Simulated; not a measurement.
Single-point calculation of GdIn

GdIn (Pm-3m, 2 atoms in the cell), computed with DFT PBEsol, scalar-relativistic, plane waves, PAW, spin-polarised.

The structure was built on a prototype by a generator; it need not be a known phase. Figures and captions count atoms from 1; the log counts them from 0 in places.

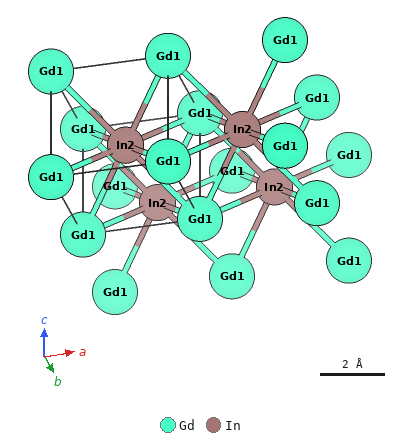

**Figure 1.** The structure as given in the input (ball-and-stick view of the cell of the calculation, repeated 2 × 2 × 1, seen at an oblique angle; atoms are numbered from 1 in the order of the input). An atom can appear more than once, as a periodic image. Near neighbours in the periodic cell (some may lie outside the picture): Gd has 8 In at 3.33 Å; In has 8 Gd at 3.33 Å.

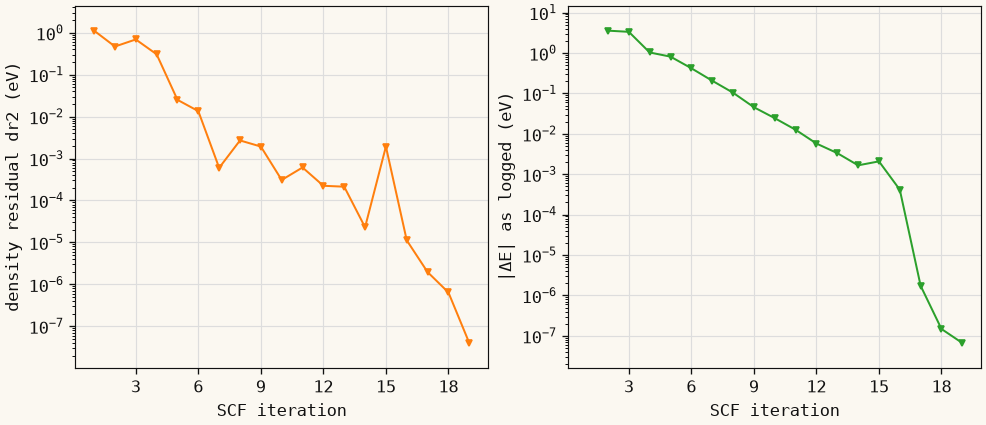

**Figure 2.** Convergence of the self-consistent field: density residual dr2 and size of the energy change against the SCF iteration. The residual falls unevenly and jumps up by a factor of two or more 2 times on the way down.

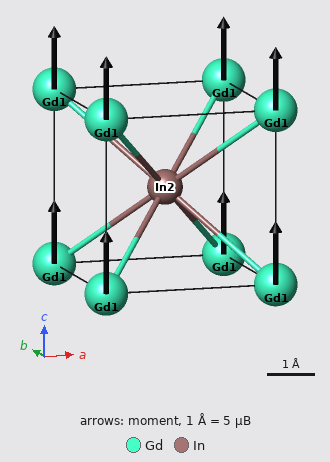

**Figure 3.** Magnetic moments of the sites as black arrows (ball-and-stick view of the cell of the calculation, seen slightly off an axis; atoms are numbered from 1 in the order of the input); small moments hardly show. The run is collinear, so the axis drawn is arbitrary. Site moments: Gd1 (7.00 μB); In2 (−0.06 μB). They are counted near the atoms and needn't add up to the moment of the cell.

These pictures come from the run below.

Input file
```yaml
crystal:
  lattice:
    - [3.84272236, 0.0, 0.0]
    - [0.0, 3.84272236, 0.0]
    - [0.0, 0.0, 3.84272236]
  atoms:
    - { symbol: Gd, position: [0.0, 0.0, 0.0], spin: 7.0 }
    - { symbol: In, position: [0.5, 0.5, 0.5] }
basis:
  ecutwfc: 420
kpoints:
  mp_grid: { grid: [6, 6, 6] }
hamiltonian:
  xc: pbesol
scf:
  occupations: { method: gaussian, width: 0.1 }
  lower_state_search: "off"
output:
  forces: true
  stress: true
  eigenvalues: true
  populations: true
  hubbard: { sites: [{ species: Gd, l: f }] }
magnetization:
  spin_polarized: true
```

Launched with:
```bash
dft run input.yaml --threads 8 --pin off --max-ram 14336MiB --backend cpu --events-out ev --progress --plain --runs-dir out
```

Output
```
Gd: projections on atomic orbitals take those of the free atom [Kr 4d10] 4f7 5s2 5p6 5d1 6s2, of charge +0.00 (hamiltonian.pseudopotentials.projection_atoms); the dataset's partial waves leave at most 2.5e-4 of an orbital's norm unspanned inside its sphere
Engine: dft, aarch64-unknown-linux-gnu
Pseudopotentials: kind: paw
Pseudopotential: Gd, paw, valence charge 18, recommended cutoff 420 eV (normal), Gd.paw
Pseudopotential: In, paw, valence charge 13, recommended cutoff 420 eV (normal), In.paw
Functional definition: PBEsol
  exchange = pbesol_x
  correlation = pbesol_c
Crystal: 2 atoms, lattice volume = 56.744 Å³
Basis set: ecut = 420 eV, 1141 PW (Γ), exchange–correlation on 54×54×54 points (8 copies of the dense FFT grid, shifted against one another)
Bands: 23, of which v1, the nominal top of the filled ones, is band 16 counted from 1 (15 counted from 0)
Symmetry: 48 space group operations
Space group: Pm-3m (ITA 221), of the structure as read, at distance tolerance 3.8e-5 Å
Magnetic group: BNS 221.92 (UNI 1594), of the structure as read, at distance tolerance 3.8e-5 Å
k-points: 20 of 216
Non-local potential: Gd, projectors of the file, l = 0: 3, l = 1: 2, l = 2: 2, l = 3: 3
Non-local potential: In, projectors of the file, l = 0: 2, l = 1: 2, l = 2: 2, l = 3: 2
PAW form: soft (Blöchl's): semilocal exchange-correlation on the pseudo side does not see the compensation charge
PAW frozen core: Gd, regenerated for the run's functional, and the local potential with it (the file was generated under x = pbe(κ = 0.804, μ = 0.2195149727645171), c = pbe(β = 0.06672455060314922))
PAW frozen core: In, regenerated for the run's functional, and the local potential with it (the file was generated under x = pbe(κ = 0.804, μ = 0.2195149727645171), c = pbe(β = 0.06672455060314922))
PAW one-centre angular grid: Gd, 590 points (default); XC on 64 Gauss nodes
PAW one-centre angular grid: In, 590 points (default); XC on 64 Gauss nodes
Initial density: superposition of atomic densities (chi_scale 0.1, normalization cell)
Starting moments: Σ|m| = 7 μB on 1 of 2 sites
Initial wavefunctions: pseudopotential atomic-orbital guess
Functional: x = pbesol(κ = 0.804, μ = 0.12345679012345678), c = pbesol(β = 0.046)
SCF iter   1: F=—  HF=-14751.947332 eV  |F-HF|=—  |Δ(HF+E_count)|=         —  Δρ=2.18e-1 (↑1.78e-1 ↓2.18e-1)  dr2=1.12e0  dr2_m=2.04e1  M=7.556 μB ∫|m|=7.593 μB  β_m=1.00  ethr=3.10e-3  ⟨swp⟩=5.2  Hψ=3616  notcnv=0
preconditioner: auto → Kerker (q_TF=auto, 2.467 Å⁻¹)  [metal: Δε(μ)=0.033 eV  Ē_g=11.842 eV  σ=0.100 eV  W_gap=0.18  n_scr=18 (ndim 8)  ℏωp=26.5 eV  f_vac=0.000  D(μ)=2.66/eV (n_scr^D=26)]
spin=Collinear: Kerker preconditioning applied to the charge; magnetization (m = ρ↑ − ρ↓) channel mixes plain (no charge-response kernel on spin).
SCF iter   2: F=—  HF=-14748.376452 eV  |F-HF|=—  |Δ(HF+E_count)|=    3.57e0  Δρ=2.39e-2 (↑1.22e-2 ↓2.39e-2)  dr2=4.69e-1  dr2_m=7.79e-2  M=6.944 μB ∫|m|=6.975 μB  β_m=0.30  ethr=3.10e-3  ⟨swp⟩=2.3  Hψ=2135  notcnv=0  defer=46
SCF iter   3: F=—  HF=-14751.719629 eV  |F-HF|=—  |Δ(HF+E_count)|=    3.34e0  Δρ=3.34e-2 (↑6.80e-3 ↓3.34e-2)  dr2=6.91e-1  dr2_m=1.56e-1  M=7.266 μB ∫|m|=7.345 μB  β_m=1.00  ethr=1.51e-3  ⟨swp⟩=2.4  Hψ=1908  notcnv=0  defer=47
SCF iter   4: F=—  HF=-14752.745994 eV  |F-HF|=—  |Δ(HF+E_count)|=    1.03e0  Δρ=1.07e-2 (↑1.05e-2 ↓1.07e-2)  dr2=3.06e-1  dr2_m=4.93e-4  M=7.161 μB ∫|m|=7.271 μB  β_m=0.30  ethr=1.51e-3  ⟨swp⟩=2.9  Hψ=1612  notcnv=0  defer=46
SCF iter   5: F=—  HF=-14753.557883 eV  |F-HF|=—  |Δ(HF+E_count)|=   8.12e-1  Δρ=5.41e-3 (↑5.41e-3 ↓2.39e-3)  dr2=2.51e-2  dr2_m=5.98e-3  M=7.081 μB ∫|m|=7.201 μB  β_m=0.30  ethr=9.86e-4  ⟨swp⟩=2.2  Hψ=1652  notcnv=0  defer=46
SCF iter   6: F=—  HF=-14753.976855 eV  |F-HF|=—  |Δ(HF+E_count)|=   4.19e-1  Δρ=7.50e-3 (↑2.45e-3 ↓7.50e-3)  dr2=1.35e-2  dr2_m=1.15e-2  M=7.034 μB ∫|m|=7.152 μB  β_m=0.30  ethr=8.09e-5  ⟨swp⟩=2.0  Hψ=1683  notcnv=0  defer=45
SCF iter   7: F=—  HF=-14754.183149 eV  |F-HF|=—  |Δ(HF+E_count)|=   2.06e-1  Δρ=2.17e-3 (↑2.17e-3 ↓2.13e-3)  dr2=6.00e-4  dr2_m=2.25e-3  M=7.059 μB ∫|m|=7.185 μB  β_m=1.00  ethr=4.35e-5  ⟨swp⟩=2.1  Hψ=1578  notcnv=0  defer=41
SCF iter   8: F=—  HF=-14754.287051 eV  |F-HF|=—  |Δ(HF+E_count)|=   1.04e-1  Δρ=1.56e-3 (↑7.06e-4 ↓1.56e-3)  dr2=2.70e-3  dr2_m=1.33e-4  M=7.050 μB ∫|m|=7.187 μB  β_m=1.00  ethr=1.94e-6  ⟨swp⟩=2.0  Hψ=1687  notcnv=0  defer=38
SCF iter   9: F=—  HF=-14754.332544 eV  |F-HF|=—  |Δ(HF+E_count)|=   4.55e-2  Δρ=1.01e-3 (↑8.63e-4 ↓1.01e-3)  dr2=1.93e-3  dr2_m=7.41e-6  M=7.046 μB ∫|m|=7.185 μB  β_m=1.00  ethr=1.94e-6  ⟨swp⟩=2.0  Hψ=1494  notcnv=0  defer=38
SCF iter  10: F=—  HF=-14754.356989 eV  |F-HF|=—  |Δ(HF+E_count)|=   2.44e-2  Δρ=6.93e-4 (↑2.45e-4 ↓6.93e-4)  dr2=3.08e-4  dr2_m=1.02e-4  M=7.038 μB ∫|m|=7.176 μB  β_m=0.30  ethr=1.94e-6  ⟨swp⟩=2.0  Hψ=1540  notcnv=0  defer=35
SCF iter  11: F=—  HF=-14754.369586 eV  |F-HF|=—  |Δ(HF+E_count)|=   1.26e-2  Δρ=8.42e-4 (↑2.34e-4 ↓8.42e-4)  dr2=6.12e-4  dr2_m=6.35e-5  M=7.045 μB ∫|m|=7.186 μB  β_m=1.00  ethr=9.93e-7  ⟨swp⟩=2.0  Hψ=1753  notcnv=0  defer=31
SCF iter  12: F=—  HF=-14754.375340 eV  |F-HF|=—  |Δ(HF+E_count)|=   5.75e-3  Δρ=3.23e-4 (↑3.23e-4 ↓3.20e-4)  dr2=2.24e-4  dr2_m=5.90e-7  M=7.045 μB ∫|m|=7.186 μB  β_m=1.00  ethr=9.93e-7  ⟨swp⟩=2.0  Hψ=1514  notcnv=0  defer=31
SCF iter  13: F=—  HF=-14754.378670 eV  |F-HF|=—  |Δ(HF+E_count)|=   3.33e-3  Δρ=3.15e-4 (↑2.74e-4 ↓3.15e-4)  dr2=2.13e-4  dr2_m=5.45e-7  M=7.045 μB ∫|m|=7.186 μB  β_m=0.30  ethr=7.22e-7  ⟨swp⟩=2.0  Hψ=1122  notcnv=0  defer=31
Mixer restart at iter 13: flushing history
spin-set hold released at iteration 13 (site moments contracting): the magnetisation degrees of freedom join the quasi-Newton model from the next iteration; the mixer history was flushed
SCF iter  14: F=—  HF=-14754.380328 eV  |F-HF|=—  |Δ(HF+E_count)|=   1.66e-3  Δρ=1.53e-4 (↑1.53e-4 ↓7.68e-5)  dr2=2.30e-5  dr2_m=3.79e-6  M=7.043 μB ∫|m|=7.185 μB  β_m=0.64  ethr=6.89e-7  ⟨swp⟩=2.0  Hψ=1118  notcnv=0  defer=31
SCF iter  15: F=—  HF=-14754.382408 eV  |F-HF|=—  |Δ(HF+E_count)|=   2.08e-3  Δρ=1.53e-3 (↑3.88e-4 ↓1.53e-3)  dr2=1.93e-3  dr2_m=1.84e-4  M=7.052 μB ∫|m|=7.196 μB  β_m=0.44  ethr=7.41e-8  ⟨swp⟩=2.5  Hψ=1915  notcnv=0  defer=31
SCF iter  16: F=—  HF=-14754.381995 eV  |F-HF|=—  |Δ(HF+E_count)|=   4.14e-4  Δρ=8.80e-5 (↑3.78e-5 ↓8.80e-5)  dr2=1.12e-5  dr2_m=6.14e-7  M=7.044 μB ∫|m|=7.186 μB  β_m=0.67  ethr=7.41e-8  ⟨swp⟩=2.5  Hψ=1767  notcnv=0  defer=31
SCF iter  17: F=—  HF=-14754.381993 eV  |F-HF|=—  |Δ(HF+E_count)|=   1.73e-6  Δρ=2.64e-5 (↑2.54e-5 ↓2.64e-5)  dr2=1.96e-6  dr2_m=7.77e-8  M=7.044 μB ∫|m|=7.186 μB  β_m=0.75  ethr=3.61e-8  ⟨swp⟩=1.6  Hψ=1074  notcnv=0  defer=31
SCF iter  18: F=—  HF=-14754.381993 eV  |F-HF|=—  |Δ(HF+E_count)|=   1.48e-7  Δρ=4.09e-5 (↑6.47e-6 ↓4.09e-5)  dr2=6.40e-7  dr2_m=2.34e-7  M=7.044 μB ∫|m|=7.185 μB  β_m=0.87  ethr=6.32e-9  ⟨swp⟩=2.1  Hψ=1502  notcnv=0  defer=31
SCF iter  19: F=-14754.381993 eV  HF=-14754.381993 eV  |F-HF|=5.61e-8  |Δ(HF+E_count)|=   6.66e-8  Δρ=8.79e-6 (↑1.90e-6 ↓8.79e-6)  dr2=3.99e-8  dr2_m=8.24e-9  M=7.044 μB ∫|m|=7.185 μB  ethr=3.23e-10  ⟨swp⟩=6.0  Hψ=3851  notcnv=0
SCF 1 converged in 19 iterations: F = -14754.381993 eV  dr2 = 3.99e-8
  greatest PAW one-centre occupation: 0.999 electrons in one spin orbital (limit 2), on the Gd atom at site 0 (counted from 0), in its partial waves of l = 0
SCF converged after 19 iterations
Magnetization: 7.0436 μB (19.0218 up, 11.9782 down)
Absolute magnetization: 7.1851 μB (∫|ρ↑−ρ↓|, with the PAW one-centre terms)
Spin contamination: 0.0750 ħ² per cell (⟨S²⟩ above its minimum at these occupations)
Per-site moments (μB) at R_I (Å): [(6.99528915099586, 1.3727567631733275), (-0.057389864631903945, 1.3727567631733275)]
Free energy (F): -14754.381993 eV
Harris-Foulkes:  -14754.381993 eV  (|F-HF|=5.61e-8)
Internal energy: -14754.373796 eV  (E = F + TS)
E sigma→0 (E₀):  -14754.377894 eV
Entropy (-TS):   -0.008197 eV (-4.099 meV/atom)
Fermi energy:    11.838460 eV
--- Per-component energies (eV) ---
  E_band       = -40.519221
  E_kinetic    = 642.795176
  E_local      = -3136.982686  (includes V_loc(G=0)·N_el)
  E_nonlocal   = 663.468984
  E_hartree    = 1275.038613
  E_xc         = -444.076587
  E_vxc        = -350.889383  (∫ρ·V_xc dr)
  E_paw        = -10431.527153  (= ΣΔE_a)
  E_vpaw       = -408.979585  (= ΣTr[D̂ρ^β])
  E_aug_tail   = 0.000025  (compensation charges beyond the density's cutoff)
  E_ewald      = -3323.987242
  E_core_change = 0.897073  (= ΣΔE_core)
  E_smearing   = -0.008197  (= −TS)
  E_closure    = 0.000000  (closes the sum)
  Σ components = -14754.381993   (vs F -14754.381993, Δ=0.00e0)
--- Forces (eV/Å), atoms counted from 1 ---
  atom   1  Gd    -0.00000000     0.00000000    -0.00000000
  atom   2  In     0.00000000    -0.00000000     0.00000000
  max |Σ_I F_I| component: 2.72e-29 eV/Å
--- Stress (GPa, compression-positive) ---
       -3.979440       0.000000       0.000000
        0.000000      -3.979440       0.000000
        0.000000       0.000000      -3.979440
  P = ⅓ Tr σ = -3.9794 GPa (-39.794 kbar)
--- Band table (eV; the first three rows and the last of 40) ---
  k-point 0 ↑: bands = ["-33.4274", "-10.7843", "-10.7843", "-10.7843", "-2.3809", "-2.3809", "-2.3140", "-2.3140", "-2.3140", "4.0793", "7.2202", "7.2202", "7.2202", "7.2289", "7.2289", "7.2289", "7.2798", "11.2913", "11.2913", "14.9174", "14.9174", "14.9174", "15.2003"]
  k-point 1 ↑: bands = ["-33.4251", "-10.8418", "-10.7803", "-10.7803", "-2.3781", "-2.3530", "-2.3179", "-2.3179", "-2.3126", "4.4280", "7.2064", "7.2248", "7.2256", "7.2256", "7.2357", "7.2357", "7.2792", "10.9207", "11.3873", "13.6546", "13.6546", "14.1582", "15.2174"]
  k-point 2 ↑: bands = ["-33.4204", "-10.9543", "-10.7722", "-10.7722", "-2.3723", "-2.3255", "-2.3255", "-2.3097", "-2.2969", "5.3912", "7.1889", "7.2168", "7.2319", "7.2319", "7.2554", "7.2554", "7.2778", "9.2557", "11.5993", "12.7015", "12.7015", "14.9827", "15.2518"]
  k-point 19 ↓: bands = ["-30.3396", "-8.7335", "-8.7335", "-8.7335", "-2.3514", "-2.3514", "-2.3514", "-2.2226", "-2.2226", "8.9697", "9.6333", "9.6333", "9.6333", "12.3003", "12.3003", "12.3003", "12.3826", "12.3826", "12.3826", "12.5905", "16.3883", "16.3883", "16.3883"]
--- Löwdin populations: 2 sites ---
  site symbol       q [e]    m [muB]
     0     Gd     17.5895     7.1539
     1     In     13.3766    -0.1068
  spilling = 0.001093 (of n_electrons = 31.000000)
--- Occupation matrices: 1 shell (Löwdin-built; ε = 2.00e-2, provisional) ---
  Gd0 f_4F: site group Oh (m-3m)
  Gd0 f_4F up     Tr n = 6.9946  λ = 0.998 0.999 0.999 0.999 1.000 1.000 1.000  [7× z3 0.14 (T1u 0.43) T1u(0.43)]
  Gd0 f_4F dn     Tr n = 0.1801  λ = 0.012 0.012 0.012 0.031 0.031 0.031 0.053  [6× z3 0.17 (T1u 0.50) T1u(0.50) | xyz 1.00 (A2u 1.00) A2u(1.00)]
  Tr n, λ and their labels are of the run-group-symmetrised matrices; stabiliser: 48 of 96 elements of G0×{1,Θ} (closed), max defect 4.4e-15 at τ = 4.2e-3
```

File populations.tsv
```
# site	symbol	l	j	q_up	q_dn
# orbitals = lowdin
# n_electrons = 31.000000
# spilling = 0.001093
# projection_atom_Gd: [Kr 4d10] 4f7 5s2 5p6 5d1 6s2
0	Gd	0_5S	-	0.975946	0.979715
0	Gd	0_6S	-	0.220076	0.198994
0	Gd	1_5P	-	2.986595	2.978699
0	Gd	2_5D	-	1.194481	0.880304
0	Gd	3_4F	-	6.994615	0.180067
1	In	0_5S	-	0.594143	0.629755
1	In	1_5P	-	1.053075	1.125367
1	In	2_4D	-	4.987706	4.986572
```

Summary

```csv
quantity,value
outcome,converged
space group (tolerance 0.01 Å),Pm-3m (221)
electrons treated,31
free energy,−14754.3820 eV
Fermi energy,11.838 eV
gap on the k-point mesh,none (metallic)
net moment of the cell,7.04 μB
integrated absolute moment,7.19 μB
pressure,−3.98 GPa
largest force (length of the vector),under 0.001 eV/Å
hardware,"8 threads of Arm Neoverse V1, 24 GiB of memory available, shared host"
wall time,1.4 s (CPU time 7.6 s)
peak memory,0.41 GiB
```

Remarks

The electronic state found may not be the lowest one.
